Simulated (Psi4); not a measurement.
# One shape, several levels: BH2F (SMILES [H]B([H])F)

We compute a comparison of 5 runs (HF/3-21G, HF/def2-SVP, MP2/6-311+G**, MP2/cc-pVTZ, OMP2/cc-pVDZ-F12) of BH2F. 

The results are computed with Psi4 1.11.

### Step 1. The structure to begin with

BH2F has 4 atoms, charge 0, and is taken as a singlet. SMILES: `[H]B([H])F`. The shape is that of a GFN2-xTB optimisation.

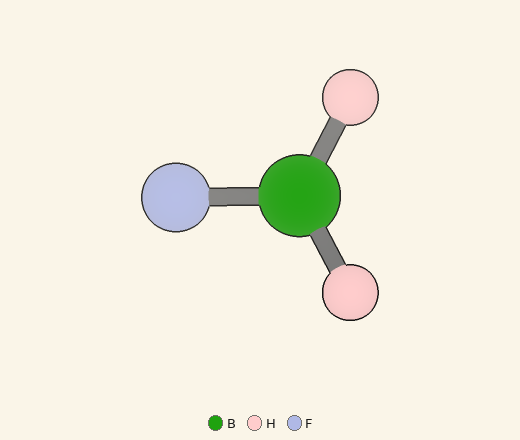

The structure, seen from a chosen angle (boron green, hydrogen pink, fluorine light blue).

### Step 2. Energy and gradient at HF/3-21G (run 1)

File run.py:

```python
import psi4

psi4.set_memory(1600000000)
psi4.set_num_threads(1)
psi4.set_output_file('output.dat', False)

molecule = psi4.geometry("""
0 1
B
H 1 1.171483
H 1 1.171471 2 125.36319
F 1 1.305725 3 117.32068 2 -179.82874
units angstrom
symmetry c1
""")

psi4.set_options({
    'basis': '3-21G',
    'puream': True,
    'e_convergence': 1e-09,
    'd_convergence': 1e-08,
    'scf_type': 'pk',
})

E = psi4.gradient("scf")
print('gradient / Eh bohr^-1')
print(E.np.round(6))
for k, v in sorted(psi4.core.scalar_variables().items()):
    print(f'{k:45s} {v:18.10f}')
```

The run is started by

```bash
$ python run.py
```

output.dat:

```text
[...]
  Running in c1 symmetry.
[...]
  Nuclear repulsion =   27.508340644648172
[...]
  Multiplicity = 1
[...]
  Nalpha       = 8
  Nbeta        = 8
[...]
    Number of basis functions: 22
[...]
   @RHF iter   1:  -124.62807339146849   -7.53278e-01   9.46571e-03 DIIS/ADIIS
[...]
   @RHF iter  10:  -124.64477173077185   -2.27374e-13   1.48200e-09 DIIS
[...]
  @RHF Final Energy:  -124.64477173077185
   => Energetics <=
    Nuclear Repulsion Energy =             27.5083406446481717
    One-Electron Energy =                -226.9271344005221067
    Two-Electron Energy =                  74.7740220251020844
    Total Energy =                       -124.6447717307718506
[...]
 Multipole Moments:
 ------------------------------------------------------------------------------------
     Multipole            Electronic (a.u.)      Nuclear  (a.u.)        Total (a.u.)
 ------------------------------------------------------------------------------------
 L = 1.  Multiply by 2.5417464519 to convert [e a0] to [Debye]
 Dipole X            :          0.0009267           -0.0032257           -0.0022990
 Dipole Y            :         -1.6364502            1.9754724            0.3390222
 Dipole Z            :         -0.8453133            1.0203756            0.1750623
 Magnitude           :                                                    0.3815601
[...]
  -Total Gradient:
     Atom            X                  Y                   Z
    ------   -----------------  -----------------  -----------------
       1       -0.000215649691    -0.032343735792    -0.016720005804
       2        0.000121048998    -0.002730617273    -0.006788131441
       3        0.000121035299    -0.007116241652     0.001710199633
       4       -0.000026434606     0.042190594717     0.021797937611
[...]
```

On the terminal:

```text
gradient / Eh bohr^-1
[[-2.1600e-04 -3.2344e-02 -1.6720e-02]
 [ 1.2100e-04 -2.7310e-03 -6.7880e-03]
 [ 1.2100e-04 -7.1160e-03  1.7100e-03]
 [-2.6000e-05  4.2191e-02  2.1798e-02]]
CURRENT ENERGY                                   -124.6447717308
CURRENT REFERENCE ENERGY                         -124.6447717308
DD SOLVATION ENERGY                                 0.0000000000
HF KINETIC ENERGY                                 124.2232973275
HF POTENTIAL ENERGY                              -248.8680690583
HF TOTAL ENERGY                                  -124.6447717308
HF VIRIAL RATIO                                     2.0033928773
NUCLEAR REPULSION ENERGY                           27.5083406446
ONE-ELECTRON ENERGY                              -226.9271344005
PCM POLARIZATION ENERGY                             0.0000000000
PE ENERGY                                           0.0000000000
SCF ITERATION ENERGY                             -124.6447717308
SCF ITERATIONS                                     10.0000000000
SCF TOTAL ENERGY                                 -124.6447717308
TWO-ELECTRON ENERGY                                74.7740220251
```

It took 1.2 s on 1 thread of Intel Xeon 6975P-C (Granite Rapids), shared host; peak memory 0.18 GiB.

### Step 3. Energy and gradient at HF/def2-SVP (run 2)

File input.inp:

```
memory 1600 mb

molecule system {
  B      0.029990     0.049200     0.000600
  H      1.198420    -0.033970     0.015630
  H     -0.578270     1.050180    -0.019450
  F     -0.650140    -1.065400     0.003230
  symmetry c1
  no_reorient
  no_com
}

set {
  basis def2-SVP
  puream true
  e_convergence 1e-09
  d_convergence 1e-08
  scf_type pk
}

E, wfn = gradient('scf', return_wfn=True)
```

The run is started by

```bash
$ psi4 -n 1 input.inp input.out
```

input.out:

```text
[...]
  Running in c1 symmetry.
[...]
  Nuclear repulsion =   27.508348170859016
[...]
  Multiplicity = 1
[...]
  Nalpha       = 8
  Nbeta        = 8
[...]
    Number of basis functions: 38
[...]
   @RHF iter   1:  -125.20275767661016   -7.38915e-01   6.06607e-03 ADIIS/DIIS
[...]
   @RHF iter   9:  -125.22289822340393   -4.87432e-12   8.03907e-09 DIIS
[...]
  @RHF Final Energy:  -125.22289822340393
   => Energetics <=
    Nuclear Repulsion Energy =             27.5083481708590156
    One-Electron Energy =                -227.7147986380211080
    Two-Electron Energy =                  74.9835522437581545
    Total Energy =                       -125.2228982234039307
[...]
 Multipole Moments:
 ------------------------------------------------------------------------------------
     Multipole            Electronic (a.u.)      Nuclear  (a.u.)        Total (a.u.)
 ------------------------------------------------------------------------------------
 L = 1.  Multiply by 2.5417464519 to convert [e a0] to [Debye]
 Dipole X            :          9.7958781           -9.6020008            0.1938773
 Dipole Y            :         16.0524292          -15.7345967            0.3178325
 Dipole Z            :         -0.0529316            0.0533848            0.0004531
 Magnitude           :                                                    0.3722984
[...]
  -Total Gradient:
     Atom            X                  Y                   Z
    ------   -----------------  -----------------  -----------------
       1        0.004997068900     0.008222538037     0.000252098688
       2       -0.014059324120    -0.001194490533    -0.000264780689
       3        0.005378077049    -0.013051771411     0.000118970075
       4        0.003684178171     0.006023723908    -0.000106288075
[...]
```

Run time: 1.4 s. Hardware: 1 thread of Intel Xeon 6975P-C (Granite Rapids), shared host; peak memory 0.2 GiB.

### Step 4. A single-point energy at MP2/6-311+G(d,p) (run 3)

File bfh2.json:

```json
{
 "schema_name": "qcschema_input",
 "schema_version": 1,
 "molecule": {
  "schema_name": "qcschema_molecule",
  "schema_version": 2,
  "symbols": ["B", "H", "H", "F"],
  "geometry": [0.05667289, 0.09297453, 0.00113384, 2.26468558, -0.064194, 0.02953642, -1.09277193, 1.98455258, -0.03675517, -1.22858654, -2.01331421, 0.00610382],
  "molecular_charge": 0,
  "molecular_multiplicity": 1,
  "fix_symmetry": "c1"
 },
 "driver": "energy",
 "model": {
  "method": "mp2",
  "basis": "6-311+G**"
 },
 "keywords": {
  "puream": true,
  "e_convergence": 1e-09,
  "d_convergence": 1e-08,
  "scf_type": "pk",
  "num_frozen_docc": 2,
  "mp2_type": "conv"
 }
}
```

The run is started by

```bash
$ psi4 --qcschema bfh2.json -n 1 --memory 1600MB
```

stdout:

```text
[...]
  Running in c1 symmetry.
[...]
  Nuclear repulsion =   27.508348183973229
[...]
  Multiplicity = 1
[...]
  Nalpha       = 8
  Nbeta        = 8
[...]
    Number of basis functions: 56
[...]
   @RHF iter   1:  -125.33378798382171   -7.89938e-01   4.75298e-03 DIIS/ADIIS
[...]
   @RHF iter   9:  -125.35772341049508   -1.45093e-11   9.25038e-09 DIIS
[...]
  @RHF Final Energy:  -125.35772341049508
   => Energetics <=
    Nuclear Repulsion Energy =             27.5083481839732293
    One-Electron Energy =                -227.8973949727356967
    Two-Electron Energy =                  75.0313233782673876
    Total Energy =                       -125.3577234104950833
[...]
 Multipole Moments:
 ------------------------------------------------------------------------------------
     Multipole            Electronic (a.u.)      Nuclear  (a.u.)        Total (a.u.)
 ------------------------------------------------------------------------------------
 L = 1.  Multiply by 2.5417464519 to convert [e a0] to [Debye]
 Dipole X            :         -0.9331918            1.1582294            0.2250376
 Dipole Y            :         -1.5290368            1.8979247            0.3688879
 Dipole Z            :          0.0072855           -0.0071562            0.0001294
 Magnitude           :                                                    0.4321114
[...]
	SCS-MP2 Total Energy (a.u.)        :  -125.65497983988723
	SOS-MP2 Total Energy (a.u.)        :  -125.65384679793240
	SCSN-MP2 Total Energy (a.u.)       :  -125.48397752476032
[...]
	SOS-PI-MP2 Total Energy (a.u.)     :  -125.67662552004298
[...]
	MP2 Total Energy (a.u.)            :  -125.65724592379686
[...]
```

The result, in JSON:

```text
{
 "driver": "energy",
 "model": {
  "method": "mp2",
  "basis": "6-311+G**"
 },
 "success": true,
 "return_result": -125.65724592379686,
 "properties": {
  "calcinfo_nbasis": 56,
  "calcinfo_nmo": 56,
  "calcinfo_nalpha": 8,
  "calcinfo_nbeta": 8,
  "calcinfo_natom": 4,
  "nuclear_repulsion_energy": 27.50834818397323,
  "return_energy": -125.65724592379686,
  "scf_one_electron_energy": -227.8973949727357,
  "scf_two_electron_energy": 75.03132337826739,
  "scf_dipole_moment": [0.22503761311139214, 0.3688879258177331, 0.00012935263206787818],
  "scf_total_energy": -125.35772341049508,
  "scf_iterations": 9,
  "mp2_same_spin_correlation_energy": -0.07173529219615221,
  "mp2_opposite_spin_correlation_energy": -0.2277872211056342,
  "mp2_singles_energy": 0.0,
  "mp2_doubles_energy": -0.2995225133017865,
  "mp2_correlation_energy": -0.29952251330178115,
  "mp2_total_energy": -125.65724592379686
 }
}
```

Wall time 1.6 s (1 thread of Intel Xeon 6975P-C (Granite Rapids), shared host); peak memory 0.23 GiB.

Run 4 isn't shown in full; the table further down has it.

### Step 5. A single-point energy at OMP2/cc-pVDZ-F12 (density fitting, density fitting for correlation) (run 5)

File bfh2.json:

```json
{
  "schema_name": "qcschema_input",
  "schema_version": 1,
  "molecule": {
    "schema_name": "qcschema_molecule",
    "schema_version": 2,
    "symbols": ["B", "H", "H", "F"],
    "geometry": [0.05667289, 0.09297453, 0.00113384, 2.26468558, -0.064194, 0.02953642, -1.09277193, 1.98455258, -0.03675517, -1.22858654, -2.01331421, 0.00610382],
    "molecular_charge": 0,
    "molecular_multiplicity": 1
  },
  "driver": "energy",
  "model": {
    "method": "omp2",
    "basis": "cc-pVDZ-F12"
  },
  "keywords": {
    "reference": "rhf",
    "scf_type": "df",
    "mp2_type": "df"
  }
}
```

The run is started by

```bash
$ psi4 --qcschema bfh2.json -n 1 --memory 1600MB
```

stdout:

```text
[...]
  Running in c1 symmetry.
[...]
  Nuclear repulsion =   27.508348183973229
[...]
  Multiplicity = 1
[...]
  Nalpha       = 8
  Nbeta        = 8
[...]
    Number of basis functions: 78
[...]
   @DF-RHF iter   1:  -125.34808809445489   -7.99215e-01   3.41896e-03 ADIIS/DIIS
[...]
   @DF-RHF iter   9:  -125.37186575936906   -1.47651e-11   6.56319e-09 DIIS
[...]
    Orbital Energies [Eh]
    ---------------------
    Doubly Occupied:
       1A    -26.308952     2A     -7.659135     3A     -1.625367
       4A     -0.799005     5A     -0.710505     6A     -0.677296
       7A     -0.633137     8A     -0.491747
[...]
  @DF-RHF Final Energy:  -125.37186575936906
   => Energetics <=
    Nuclear Repulsion Energy =             27.5083481839732293
    One-Electron Energy =                -227.9501370453389768
    Two-Electron Energy =                  75.0699231019966930
    Total Energy =                       -125.3718657593690580
[...]
 Multipole Moments:
 ------------------------------------------------------------------------------------
     Multipole            Electronic (a.u.)      Nuclear  (a.u.)        Total (a.u.)
 ------------------------------------------------------------------------------------
 L = 1.  Multiply by 2.5417464519 to convert [e a0] to [Debye]
 Dipole X            :         -0.9485581            1.1582294            0.2096713
 Dipole Y            :         -1.5542203            1.8979247            0.3437044
 Dipole Z            :          0.0073288           -0.0071562            0.0001726
 Magnitude           :                                                    0.4026100
[...]
	DF-MP2 Total Energy (a.u.)         :  -125.74654470133896
[...]
	DF-MP2 Total Energy (a.u.)         :  -125.75125344656371
[...]
	DF-OMP2 Total Energy (a.u.)        :  -125.75125344666934
[...]
```

The result, in JSON:

```text
{
 "driver": "energy",
 "model": {
  "method": "omp2",
  "basis": "cc-pVDZ-F12"
 },
 "success": true,
 "return_result": -125.75125344666934,
 "properties": {
  "calcinfo_nbasis": 78,
  "calcinfo_nmo": 78,
  "calcinfo_nalpha": 8,
  "calcinfo_nbeta": 8,
  "calcinfo_natom": 4,
  "nuclear_repulsion_energy": 27.50834818397323,
  "return_energy": -125.75125344666934,
  "scf_one_electron_energy": -227.95013704533898,
  "scf_two_electron_energy": 75.0699231019967,
  "scf_dipole_moment": [0.20967130662711897, 0.3437043884790305, 0.00017262911799467186],
  "scf_total_energy": -125.37186575936906,
  "scf_iterations": 9,
  "mp2_singles_energy": 0.0,
  "mp2_doubles_energy": -0.3746789419699058,
  "mp2_correlation_energy": -0.37467894196990414,
  "mp2_total_energy": -125.74654470133896
 }
}
```

Run time: 2.8 s. Hardware: 1 thread of Intel Xeon 6975P-C (Granite Rapids), shared host; peak memory 0.26 GiB.

### Step 6. All runs side by side

```csv
run,level,task,frozen core orbitals,mp2 type,energy (Eh),HOMO energy (eV),LUMO energy (eV),HOMO–LUMO gap (eV),wall time
1,HF/3-21G,gradient,0,–,-124.644772,-13.24,3.12,16.35,1.2 s
2,HF/def2-SVP,gradient,0,–,-125.222898,-13.35,2.78,16.12,1.4 s
3,MP2/6-311+G**,energy,2,conv,-125.657246,-13.40,1.41,14.81,1.6 s
4,MP2/cc-pVTZ,energy,2,conv,-125.730576,-13.36,2.43,15.79,3.3 s
5,"OMP2/cc-pVDZ-F12 (density fitting, density fitting for correlation)",energy,0,df,-125.751253,-13.38,1.05,14.43,2.8 s
```

### Step 7. Outcome

| quantity | value |
| --- | --- |
| run 5: total energy | -125.75125 Eh |
| run 5: HOMO energy (Hartree–Fock orbitals) | -13.38 eV |
| run 5: LUMO energy (Hartree–Fock orbitals) | 1.05 eV |
| run 5: HOMO–LUMO gap (Hartree–Fock orbitals) | 14.43 eV |
| run 5: correlation energy | -379.4 mEh |

All runs together took 10 s, the longest 3.3 s.
